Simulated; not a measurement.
# Electron scattering at the Σ5 (310) boundary in bcc Ta with Cu (substitutional), part 2 of 2

Wanted: what the Σ5 (310) boundary in bcc Ta with Cu (substitutional) costs an interconnect.

unnamed code; plane-wave DFT, PBE, PAW files; relaxation of a bicrystal slab with its lowest layers held; PAW set soft_1 (the session's first sound run).

So far: Starting point; Relaxing the bicrystal.

### Step 2. Relaxing the bicrystal (continued)

The steps of the relaxation:

```tsv
step	energy less that of the first step (eV)	largest force component (eV/Å)
1	0.0000	1.9981
2	-0.5878	0.7809
3	-0.7380	0.1782
4	-0.7582	0.0776
5	-0.7611	0.0371
6	-0.7627	0.0589
7	-0.7841	0.2400
8	-0.8584	0.3645
9	-0.9723	0.4367
10	-1.0418	0.3396
11	-1.0624	0.2243
12	-1.0789	0.0715
13	-1.0808	0.0709
14	-1.0822	0.0396
15	-1.0824	0.0138
```

The run keeps the 2 symmetry operations that it works with, so distortions that break them were not tested.

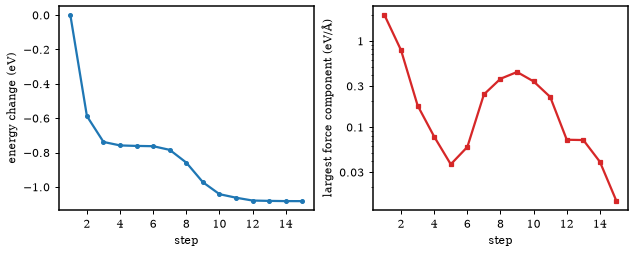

Energy and largest force along the relaxation.

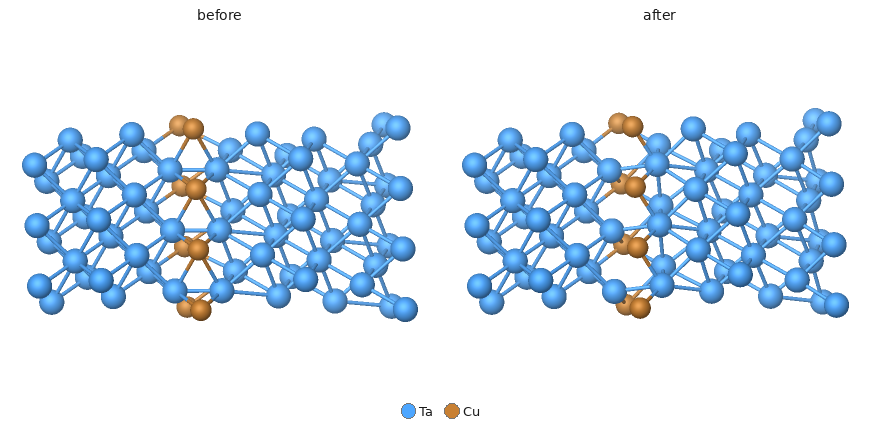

The structure before and after the relaxation, drawn at the same scale.

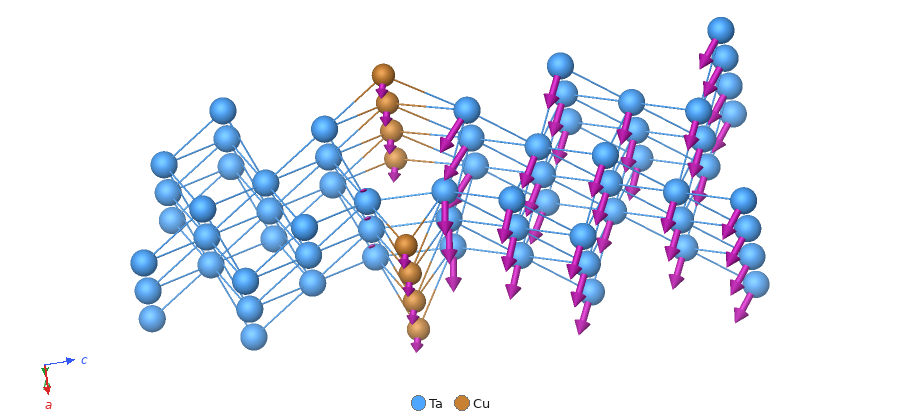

Displacements in the relaxation, exaggerated; the longest in the cell stands for 1.20 Å. 1×3×1 cells are drawn. Some periodic images of atoms are drawn too.

The atoms that moved most (Å):

```tsv
atom	dx	dy	dz	length
Ta11	0.889	-0.281	-0.748	1.195
Ta10	1.005	-0.318	-0.122	1.061
Ta12	0.951	-0.301	-0.352	1.058
Ta14	0.919	-0.291	-0.409	1.047
Ta13	0.879	-0.278	-0.481	1.040
Ta15	0.889	-0.281	-0.423	1.024
Ta19	0.792	-0.251	-0.577	1.012
Ta16	0.896	-0.283	-0.356	1.005
```

The relaxed structure:

```cif
data_structure
_symmetry_space_group_name_H-M 'P 1'
_symmetry_Int_Tables_number 1
_cell_length_a 5.4767
_cell_length_b 3.3026
_cell_length_c 30.1985
_cell_angle_alpha 90.000
_cell_angle_beta 90.000
_cell_angle_gamma 72.452
_cell_volume 520.78
loop_
_atom_site_label
_atom_site_type_symbol
_atom_site_fract_x
_atom_site_fract_y
_atom_site_fract_z
_atom_site_occupancy
Ta1 Ta 0.80000 0.60000 0.16557 1
Ta2 Ta 0.20000 0.90000 0.20015 1
Ta3 Ta 0.60000 0.20000 0.23474 1
Ta4 Ta 0.00089 0.49955 0.26851 1
Ta5 Ta 0.40175 0.79912 0.30520 1
Ta6 Ta 0.80388 0.09806 0.33907 1
Ta7 Ta 0.19960 0.40020 0.37316 1
Ta8 Ta 0.58510 0.70745 0.40711 1
Cu9 Cu 0.08353 0.95824 0.43909 1
Ta10 Ta 0.80193 0.59904 0.48603 1
Ta11 Ta 0.37850 0.31075 0.49987 1
Ta12 Ta 0.99110 0.00445 0.54758 1
Ta13 Ta 0.57662 0.71169 0.57789 1
Ta14 Ta 0.18451 0.40774 0.61485 1
Ta15 Ta 0.77855 0.11072 0.64899 1
Ta16 Ta 0.38004 0.80998 0.68578 1
Ta17 Ta 0.97683 0.51158 0.71937 1
Ta18 Ta 0.56269 0.21865 0.75522 1
Ta19 Ta 0.15912 0.92044 0.78219 1
```

This step gave:

```
free energy             : -185416.1824 eV
energy at zero smearing : -185415.8441 eV
Fermi energy            : 10.77 eV
```

The largest force component on a free atom ends at 0.014 eV/Å, under the tolerance of 0.03, after 15 steps.

### Step 3. Transmission across the boundary

This step: plane-wave DFT, PBE, PAW files; ballistic transport by layer matching (Landauer), zero bias; boundary relaxed in a short slab, bulk layers laid on; PAW set soft_1.

System of this step: Σ5 (310) boundary in bcc Ta with Cu (substitutional). The cell holds 42 atoms: 41 Ta and 1 Cu. Cell: a = 5.477 Å, b = 3.303 Å, c = 50.810 Å, α = 90.0°, β = 90.0°, γ = 72.5°. It derives from Ta. Regions: lower grain, 17 atoms (17 Ta); boundary, 12 atoms (11 Ta and 1 Cu); upper grain, 13 atoms (13 Ta). Vacuum lies along c.

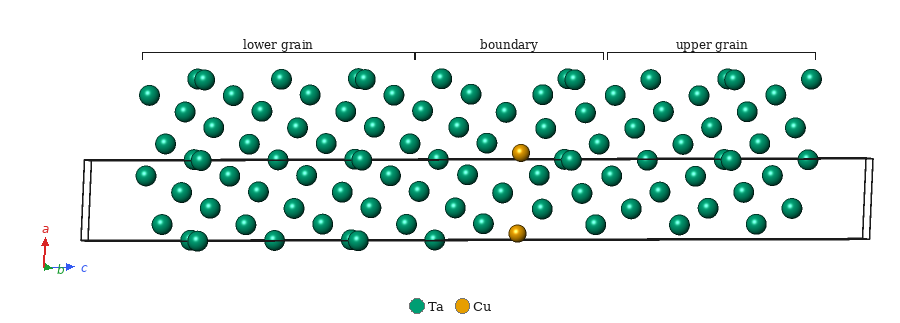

The cell of this step (tantalum teal, copper orange). 2×1×1 cells are drawn. Some periodic images of atoms are drawn too.

File input.yaml:

```yaml
crystal:
  lattice:
    - [5.4766761838, 0.0, 0.0]
    - [0.9957593061, 3.1488674087, 0.0]
    - [0.0, 0.0, 50.8096604958]
  atoms:
    - { symbol: Ta, position: [-9.2000000003, -6.8999999999, 0.0787251865] }
    - { symbol: Ta, position: [-8.8000000003, -6.5999999999, 0.0992795685] }
    - { symbol: Ta, position: [-8.4000000002, -6.2999999999, 0.1198339505] }
    - { symbol: Ta, position: [-8.0000000002, -5.9999999999, 0.1403883325] }
    - { symbol: Ta, position: [-7.6000000002, -5.6999999999, 0.1609427145] }
    - { symbol: Ta, position: [-7.2000000002, -5.3999999999, 0.1814970965] }
    - { symbol: Ta, position: [-6.8000000002, -5.0999999999, 0.2020514785] }
    - { symbol: Ta, position: [-6.4000000002, -4.7999999999, 0.2226058605] }
    - { symbol: Ta, position: [-6.0000000002, -4.4999999999, 0.2431602425] }
    - { symbol: Ta, position: [-5.6000000002, -4.1999999999, 0.2637146245] }
    - { symbol: Ta, position: [-5.2000000002, -3.8999999999, 0.2842690065] }
    - { symbol: Ta, position: [-4.8000000002, -3.5999999999, 0.3048233885] }
    - { symbol: Ta, position: [-4.4000000001, -3.2999999999, 0.3253777705] }
    - { symbol: Ta, position: [-4.0000000001, -2.9999999999, 0.3459321525] }
    - { symbol: Ta, position: [-3.6000000001, -2.6999999999, 0.3664865345] }
    - { symbol: Ta, position: [-3.2000000001, -2.3999999999, 0.3870409165] }
    - { symbol: Ta, position: [-2.8000000001, -2.0999999999, 0.4075952985] }
    - { symbol: Ta, position: [0.5999999999, 0.2, 0.4281496805] }
    - { symbol: Ta, position: [1.0008920342, 0.4995539829, 0.4482213874] }
    - { symbol: Ta, position: [0.4017532921, 0.799123354, 0.4700280938] }
    - { symbol: Ta, position: [0.8038824049, 0.0980587975, 0.490158465] }
    - { symbol: Ta, position: [0.1996013189, 0.4001993405, 0.5104178093] }
    - { symbol: Ta, position: [0.5851005315, 0.7074497343, 0.5306004719] }
    - { symbol: Cu, position: [0.0835260061, -0.041763003, 0.5496033906] }
    - { symbol: Ta, position: [0.8019287652, 0.5990356174, 0.5775047328] }
    - { symbol: Ta, position: [0.3785041805, 0.3107479097, 0.5857318268] }
    - { symbol: Ta, position: [0.9911039333, 0.0044480334, 0.6140886867] }
    - { symbol: Ta, position: [0.5766178847, 0.7116910577, 0.6321030628] }
    - { symbol: Ta, position: [1.1845135173, 0.4077432414, 0.6540678475] }
    - { symbol: Ta, position: [-2.2154864827, -1.8922567586, 0.6746222295] }
    - { symbol: Ta, position: [-2.6154864828, -2.1922567586, 0.6951766115] }
    - { symbol: Ta, position: [-3.0154864828, -2.4922567586, 0.7157309935] }
    - { symbol: Ta, position: [-3.4154864828, -2.7922567586, 0.7362853755] }
    - { symbol: Ta, position: [-3.8154864828, -3.0922567586, 0.7568397575] }
    - { symbol: Ta, position: [-4.2154864828, -3.3922567586, 0.7773941395] }
    - { symbol: Ta, position: [-4.6154864828, -3.6922567586, 0.7979485215] }
    - { symbol: Ta, position: [-5.0154864828, -3.9922567586, 0.8185029035] }
    - { symbol: Ta, position: [-5.4154864828, -4.2922567586, 0.8390572855] }
    - { symbol: Ta, position: [-5.8154864828, -4.5922567586, 0.8596116675] }
    - { symbol: Ta, position: [-6.2154864828, -4.8922567586, 0.8801660495] }
    - { symbol: Ta, position: [-6.6154864829, -5.1922567586, 0.9007204315] }
    - { symbol: Ta, position: [-7.0154864829, -5.4922567586, 0.9212748135] }
kpoints:
  mp_grid: { grid: [8, 8, 1] }
hamiltonian:
  xc: pbe
  pseudopotentials: { kind: paw, paw: { folder: soft_1 } }
scf:
  occupations: { method: fermi_dirac, width: 0.1 }
output:
  transmission:
    leads: [[9, 10], [34, 35]]
    kmesh: [20, 20]
    e_range: [-0.1, 0.1]
    de: 0.05
  write_potential: true
  write_density: true
  volumetric_format: npy
  elf: true
```

Launch:

```
> dft run input.yaml --threads 4 --pin off --max-ram 15360MiB --backend cpu --events-out ev --progress --plain --runs-dir out
```

Numbers of over 12 decimals in the logs are rounded to 6 here.

What it wrote:

```text
[...]
Crystal: 42 atoms, lattice volume = 876.229 Å³
Basis set: ecut = 420 eV, 17173 PW (Γ)
Bands: 332, of which v1, the nominal top of the filled ones, is band 276 counted from 1 (275 counted from 0)
Symmetry: 2 space group operations
[...]
k-points: 21 of 64 (time reversal used)
[...]
SCF iter   1: F=—  HF=-413908.276665 eV  |F-HF|=—  |Δ(HF+E_count)|=         —  Δρ=2.72e-1  dr2=1.97e3  ethr=3.10e-3  ⟨swp⟩=8.5  Hψ=28030  notcnv=0  defer=102
[...]
SCF iter  15: F=-413880.714941 eV  HF=-413880.714941 eV  |F-HF|=9.78e-9  |Δ(HF+E_count)|=  4.66e-10  Δρ=6.25e-7  dr2=1.59e-8  ethr=1.81e-11  ⟨swp⟩=20.4  Hψ=27321  notcnv=0
SCF 1 converged in 15 iterations: F = -413880.714941 eV  dr2 = 1.59e-8
[...]
transmission: 666 of 6660 steps passed
transmission: 1334 of 6660 steps passed
[...]
transmission: 6660 of 6660 steps passed
WARN: The output density's exchange-correlation potential varies sharply where the density is thin. Do not read a vacuum level from v_tot or v_xc, or from such a field of the output density. On a cell that repeats whose density bears no net charge and no dipole along the vacuum's axis use v_es (v_loc + v_h of the components); under efield.dipole_correction with no amplitude use v_es + v_field, which holds any externa [...]
SCF converged after 15 iterations
Free energy (F): -413880.714941 eV
[...]
Internal energy: -413879.000372 eV  (E = F + TS)
E sigma→0 (E₀):  -413879.857656 eV
Entropy (-TS):   -1.714570 eV (-40.823 meV/atom)
Fermi energy:    15.412793 eV
[...]
--- Band table (eV; the first three rows and the last of 21) ---
  k-point 0: bands = [... 272 lower, 15.8953, 15.9681, 15.9738, 15.9826, 16.0084, 16.0552, 16.0570, 16.0906, ... 52 higher]
  k-point 1: bands = [... 272 lower, 15.5781, 15.5934, 15.6308, 15.6582, 15.7100, 15.7366, 15.7684, 15.7879, ... 52 higher]
  k-point 2: bands = [... 272 lower, 15.0614, 15.1027, 15.1094, 15.1202, 15.1425, 15.1566, 15.2119, 15.2390, ... 52 higher]
  k-point 20: bands = [... 272 lower, 15.7076, 15.7535, 15.7838, 15.7884, 15.8618, 15.8726, 15.9110, 15.9718, ... 52 higher]
--- Transmission ---
  basis      : 157 plane waves across, 60 finite elements along
  points     : 111, standing for a mesh of 20 x 20
  energies   : 5 from -0.100000 to 0.100000 eV about the Fermi level, 0.050000 eV apart; the leads are filled to 0.000000 eV, and channels, transmission and decay are at 0.000000 eV
  crystal 0  : Ta2, at the sites [9, 10], period 2.0887 Å, over 18.80 Å; its Hamiltonian steps by up to 10.7 meV
    offset         : up to 0.0000 Å between an atom of the period and one for which it stands
    channels       : 3.872500e0 a spin
    conductance    : none, the energies end too early or step too widely for 300 K: set another output.transmission.e_range or a lower de, or, where they end at an eighth of basis.ecutwfc, a higher one
[...]
channels       : 3.872500e0 a spin
[...]
junction   : crystal 0 to crystal 1, 12.88 to 37.93 Å
    transmission   : 1.434039e0 a spin
[...]
```

Wall time 20 min (4 threads of Arm Neoverse V1, shared host); peak memory 9 GiB.

In the SCF lines HF is the Harris–Foulkes energy and dr2 the Hartree energy of the density residual, in eV; the loop may stop once dr2 is under the threshold and the program's other checks hold. Hψ counts applications of the Hamiltonian.

Numbers from this step:

```yaml
free_energy: -413880.7149 eV
energy_at_zero_smearing: -413879.8577 eV
fermi_energy: 15.41 eV
cell_area: 17.25 Å²
transmission_per_spin_nearest_the_fermi_level: 1.434
open_channels_per_spin_nearest_the_fermi_level: 3.873
open_channels_per_spin_upper_lead: 3.873
step_of_the_lead_s_potential: 10.7 meV
step_of_the_upper_lead_s_potential: 10.8 meV
```

Per spin. Table of transmission, zone mean by energy, zero at the Fermi level:

```tsv
energy (eV)	transmission, zone mean
-0.1000	1.55
-0.0500	1.49
0.0000	1.43
0.0500	1.38
0.1000	1.33
```

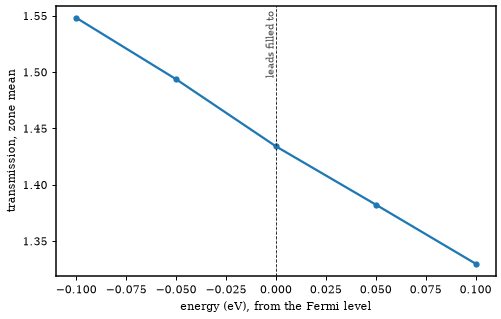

Transmission, zone mean against energy.

Per spin. The open channels, zone mean, lead = upper lead by energy, zero at the Fermi level:

```tsv
energy (eV)	open channels, zone mean, lead = upper lead
-0.1000	4.3
-0.0500	4.14
0.0000	3.87
0.0500	3.72
0.1000	3.63
```

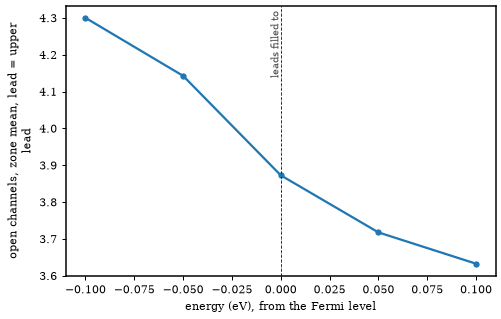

Open channels, zone mean, lead = upper lead, plotted against energy.

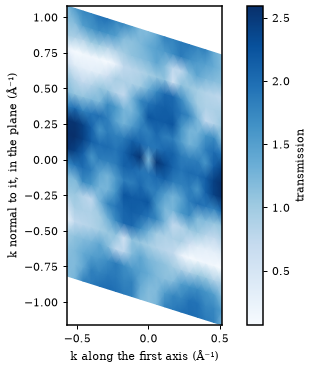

Transmission over k1 and k2. At 0.0000 eV from the Fermi level.

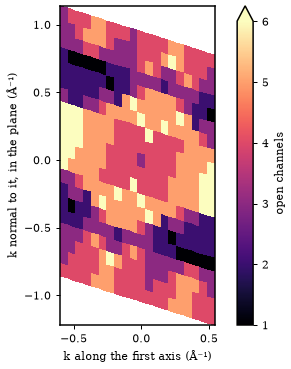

Open channels over k1 and k2. At 0.0000 eV from the Fermi level.

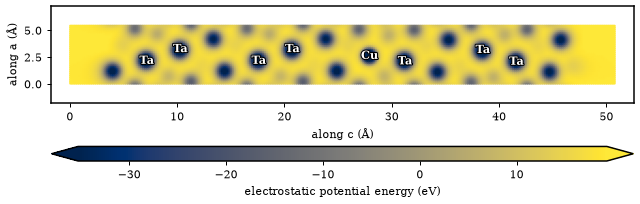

Electrostatic potential energy in the ca plane at fractional y = 0.958, with atoms of Ta and Cu within 0.2 Å of it. With pseudopotentials it is smooth inside the atoms' cores, unlike the true potential. The map starts off the cell's origin, so that atoms lie inside it.

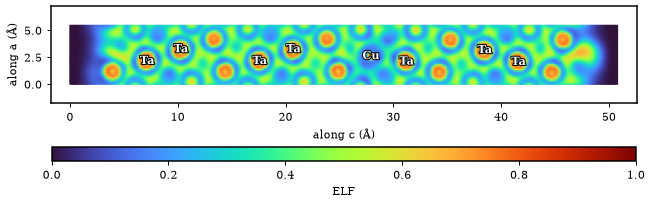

ELF in the ca plane at fractional y = 0.958, with atoms of Ta and Cu within 0.2 Å of it. It is the smooth field of the valence electrons, not physical close to the nuclei. The map starts off the cell's origin, so that atoms lie inside it.

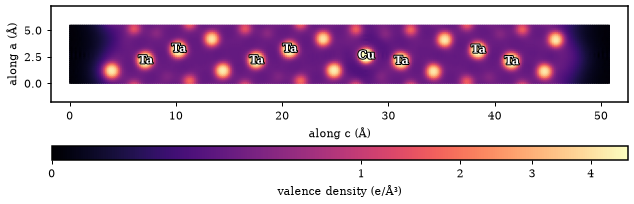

Valence density in the ca plane at fractional y = 0.958, with atoms of Ta and Cu within 0.2 Å of it. It is the smooth field of the valence electrons, not physical close to the nuclei. The map starts off the cell's origin, so that atoms lie inside it. The colour scale is stretched toward low values.

Over the solved energies the transmission per spin lies between 1.33 and 1.55, out of 3.93 channels of the lead on average (up to 4.3).

### Step 4. Specific resistance

This step: plane-wave DFT, PBE, PAW files; ballistic transport by layer matching (Landauer), zero bias; specific resistance of the boundary; PAW set soft_1.

This step gave:

```
area resistance                      : 0.9823 fΩ m²
T over the leads' mean channel count : 0.3655
```

Averaged over the energies near the Fermi level, 36.6 % of the channels pass, which makes 0.982 fΩ m².

By hand, with T and the leads' channels N averaged over the energies near the Fermi level: RA = A (h/2e²)(1/T − ½[1/N₁ + 1/N₂]) = 17.25×10⁻²⁰ m² × 12 906 Ω × (1/1.438 − ½[1/3.933 + 1/3.933]) = 0.982 fΩ m².

### Step 5. Summary of results

| Item | Value |
| --- | --- |
| specific resistance of the boundary | 0.982 fΩ m² |
| share of channels that pass | 0.366 |

What this shows: The boundary has a specific resistance of 0.98 fΩ m². The boundary reflects 63 % of the channels; 0.98 fΩ m² is 9.8×10⁻¹² Ω·cm². That equals the resistance of 7.3 nm of bulk Ta at 300 K (measured 13.5 µΩ cm, CRC Handbook of Chemistry and Physics, 84th ed., 2003, Electrical Resistivity of Pure Metals). One Cu in 17.2 Å² of boundary is a high coverage. In the relaxation the upper grain slid sideways by about 0.9 Å, so the result belongs to the position that it found, not to the starting one. Each plane of this narrow cell holds one atom, so the solute fills a whole plane. One starting structure was relaxed; another shift or atom count at the boundary may lie lower. Spin-orbit coupling is left out, which matters for Ta.

[Logs are printed without paths, hosts, clocks, repeated set-up lines and the standing remarks that a program may print on its own settings, such as how far it seeks lower states.]

[Hosts, paths, dates, database ids (printed as entryN), source tags and the programs' standing remarks are cut or masked in the printed files.]
